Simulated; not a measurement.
# Be on the Cu site in Cu₂O: how the atoms around it move

Be on the Cu site in Cu₂O, a crystal with space group Pn3̄m: charge state +1, in a supercell of 96 atoms. The atoms were relaxed with PBEsol.

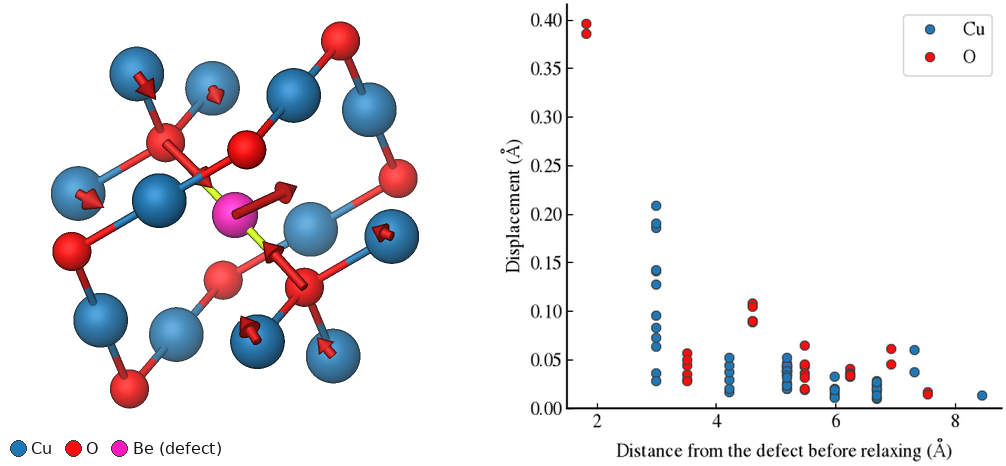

Left: the surroundings of the defect before relaxing, with arrows 3 times as long as the displacements. Right: how far each other atom moves.

The nearest neighbours of the Be atom are two O. Their distance from it shrinks from 1.83 to 1.51 Å on average. Be itself leaves the site's centre by 0.50 Å. The largest displacement of another atom is 0.40 Å; beyond 6.0 Å, half the shortest distance between a defect and its periodic image, no atom moves by more than 0.07 Å.

Run time: 10 min on 4 threads of Arm Neoverse V2, shared host (relaxation of atoms, PBEsol, BeCu63O32, 96 atoms, charge +1, k-mesh 1×1×1, cutoff 420 eV).
